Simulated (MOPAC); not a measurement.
# AM1 run of C2H7ClSi2 (SMILES C=C[SiH2][SiH2]Cl)

What is the vertical ionisation energy of C2H7ClSi2 at AM1? 

The calculation is run with MOPAC 23.2.5.

4 further runs of the same task are left out: 1 that didn't finish, 3 set aside as unsound or not needed.

## 1. The structure to begin with

The species is C2H7ClSi2 (12 atoms), meant as a singlet with charge 0. As SMILES, `C=C[SiH2][SiH2]Cl`. Geometry: optimised at AM1. This is one conformer, not always the lowest.

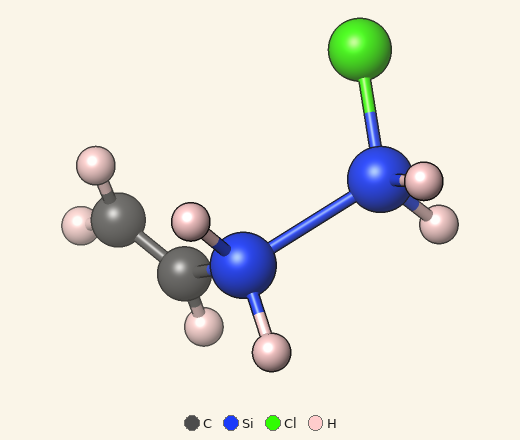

The structure, seen from a chosen angle (carbon dark grey, silicon blue, chlorine green, hydrogen pink).

## 2. The harmonic vibrations at AM1

The input, c2h7clsi2.mop:

```
AM1 FORCE THERMO THREADS=1 AUX(PRECISION=6)
C2H7ClSi2

C -0.517407 1 1.905199 1 1.122568 1
C -0.470964 1 0.585968 1 1.267594 1
Si 0.744304 1 -0.419081 1 0.492626 1
Si -0.013042 1 -1.402987 1 -1.621998 1
Cl -0.510161 1 0.008821 1 -3.047382 1
H 0.196407 1 2.463122 1 0.497911 1
H -1.272987 1 2.535431 1 1.615874 1
H -1.218889 1 0.086957 1 1.906693 1
H 1.108307 1 -1.568620 1 1.328677 1
H 1.962298 1 0.335466 1 0.176733 1
H -1.170218 1 -2.263340 1 -1.341753 1
H 1.078870 1 -2.252391 1 -2.115912 1
```

Command:

```sh
mopac c2h7clsi2.mop
```

c2h7clsi2.out:

```text
MOPAC v23.2.5
AM1 CALCULATION RESULTS
[...]
           Empirical Formula: C2 H7 Si2 Cl  =    12 atoms
      MOLECULAR POINT GROUP   :   C1
[...]
 DIPOLE           X         Y         Z       TOTAL
 POINT-CHG.     0.715    -0.308     1.847     2.005
 HYBRID        -0.410    -0.512    -0.379     0.758
 SUM            0.304    -0.821     1.469     1.710
          GRADIENT NORM =   0.07652
[...]
          ZERO POINT ENERGY      47.630 KCAL/MOL
[...]
 FREQUENCY            20.62         C  1 -- Si 3         +20.7% (999.0%)      0.3%
[...]
 FREQUENCY            43.44         C  1 -- C  2         +27.8% (973.1%)      0.0%
[...]
 FREQUENCY          2221.29         Si 3 -- H  9         +61.9% ( 78.4%)     99.1%
[...]
 FREQUENCY          3139.73         C  2 -- H  8         +41.7% ( 66.4%)     99.9%
[...]
 FREQUENCY          3163.71         C  2 -- H  8         +53.7% ( 74.5%)    100.0%
[...]
 FREQUENCY          3195.46         C  1 -- H  7         +50.9% ( 71.0%)     96.0%
[...]
   TEMP. (K)   PARTITION FUNCTION   H.O.F.    ENTHALPY  HEAT CAPACITY ENTROPY
                                   KCAL/MOL   CAL/MOLE    CAL/K/MOL  CAL/K/MOL
 298.00  VIB.     0.1050D+04                  3799.4345    24.2068    26.5745
         ROT.     0.4162D+06                   888.2803     2.9808    28.6931
         INT.     0.4372D+09                  4687.7148    27.1876    55.2676
         TRA.     0.1314D+28                  1480.4672     4.9680    40.3256
         TOT.                      -18.793    6168.1820    32.1556    95.5932
 200.00  VIB.     0.1232D+03                  1765.5400    16.9972    18.3940
         ROT.     0.2288D+06                   596.1613     2.9808    27.5045
[...]
           FORCE CONSTANT IN CARTESIAN COORDINATES (Millidynes/A)
    ATOM   CHEMICAL       X               Y               Z
   NUMBER   SYMBOL  FORCE CONSTANT  FORCE CONSTANT  FORCE CONSTANT
      1       C       15.156403        8.571730        2.157640
      2       C       13.976278        6.896488        1.829904
      3      Si        4.335945        4.378958        2.944420
      4      Si        3.080392        3.796301        2.597590
      5      Cl        1.141740        0.202871        0.803846
      6       H        2.225519        4.098411        0.360765
      7       H        2.262258        4.103414        0.356503
      8       H        1.979324        4.324194        0.372224
      9       H        2.132083        0.277365        0.844321
     10       H        0.898931        1.826057        0.536401
[...]
 * JOB ENDED NORMALLY *
[...]
```

Run time: 0.1 s. Hardware: 1 thread of Intel Xeon 6975P-C (Granite Rapids), shared host.

## 3. The doublet cation: the energy at AM1

The input, job.mop:

```
AM1 DISP UHF CHARGE=1 1SCF THREADS=1 AUX(PRECISION=6)
C2H7ClSi2, AM1

C     -0.517407 1     1.905199 1     1.122568 1
C     -0.470964 1     0.585968 1     1.267594 1
Si     0.744304 1    -0.419081 1     0.492626 1
Si    -0.013042 1    -1.402987 1    -1.621998 1
Cl    -0.510161 1     0.008821 1    -3.047382 1
H      0.196407 1     2.463122 1     0.497911 1
H     -1.272987 1     2.535431 1     1.615874 1
H     -1.218889 1     0.086957 1     1.906693 1
H      1.108307 1    -1.568620 1     1.328677 1
H      1.962298 1     0.335466 1     0.176733 1
H     -1.170218 1    -2.263340 1    -1.341753 1
H      1.078870 1    -2.252391 1    -2.115912 1
```

Command:

```sh
mopac job.mop
```

job.out, shortened:

```text
MOPAC v23.2.5
AM1 CALCULATION RESULTS
[...]
           Empirical Formula: C2 H7 Si2 Cl  =    12 atoms
      MOLECULAR POINT GROUP   :   C1
[...]
     SCF FIELD WAS ACHIEVED
[...]
                              SUM =        197.47175 KCAL/MOL = FINAL HEAT OF FORMATION
          TOTAL ENERGY            =       -884.33938 EV
          ELECTRONIC ENERGY       =      -2694.08409 EV
          CORE-CORE REPULSION     =       1809.74470 EV
          COSMO AREA              =        162.54 SQUARE ANGSTROMS
          COSMO VOLUME            =        163.95 CUBIC ANGSTROMS
          IONIZATION POTENTIAL    =         15.002459 EV
          ALPHA SOMO LUMO (EV)    =        -15.002 -6.963
          BETA  SOMO LUMO (EV)    =        -15.583 -9.053
          NO. OF ALPHA ELECTRONS  =         15
          NO. OF BETA  ELECTRONS  =         14
          MOLECULAR WEIGHT        =        122.7013         POINT GROUP:  C1
[...]
                             CARTESIAN COORDINATES
   1    C       -0.517407000     1.905199000     1.122568000
[...]
              NET ATOMIC CHARGES AND DIPOLE CONTRIBUTIONS
  ATOM NO.   TYPE          CHARGE      No. of ELECS.   s-Pop       p-Pop
    1          C           0.021289        3.9787     1.26718     2.71153
    2          C          -0.441240        4.4412     1.28949     3.15175
    3         Si           0.678434        3.3216     0.89803     2.42353
    4         Si           0.641390        3.3586     0.93186     2.42675
    5         Cl          -0.118763        7.1188     1.98146     5.13730
    6          H           0.146845        0.8532     0.85315
    7          H           0.169493        0.8305     0.83051
    8          H           0.177229        0.8228     0.82277
    9          H          -0.057720        1.0577     1.05772
   10          H          -0.080688        1.0807     1.08069
   11          H          -0.072805        1.0728     1.07281
   12          H          -0.063464        1.0635     1.06346
 DIPOLE           X         Y         Z       TOTAL
 POINT-CHG.     1.040    -0.236     4.008     4.147
 HYBRID        -0.614     0.704     0.384     1.010
 SUM            0.426     0.468     4.392     4.437
[...]
                    (S**2)  =    0.797699
[...]
 * JOB ENDED NORMALLY *
[...]
```

Wall time 0.04 s (1 thread of Intel Xeon 6975P-C (Granite Rapids), shared host).

## 4. What came out

Level: AM1.

```
                                          quantity           value
                     run 2, AM1: heat of formation  -18.8 kcal/mol
            run 2, AM1: lowest harmonic wavenumber         21 cm⁻¹
           run 2, AM1: highest harmonic wavenumber       3195 cm⁻¹
                     run 2, AM1: zero-point energy    199.3 kJ/mol
                      doublet cation: total energy    -32.49887 Eh
        doublet cation: HOMO energy (over α and β)       -15.00 eV
        doublet cation: LUMO energy (over α and β)        -9.05 eV
                 doublet cation: heat of formation  197.5 kcal/mol
                              doublet cation: ⟨S²⟩           0.798
vertical ionisation energy (to the doublet cation)        9.378 eV
```

Removing an electron at fixed nuclei costs 9.38 eV (905 kJ/mol). All 30 modes (run 2, AM1) are real, though the softest (21 cm⁻¹) is within numerical noise.
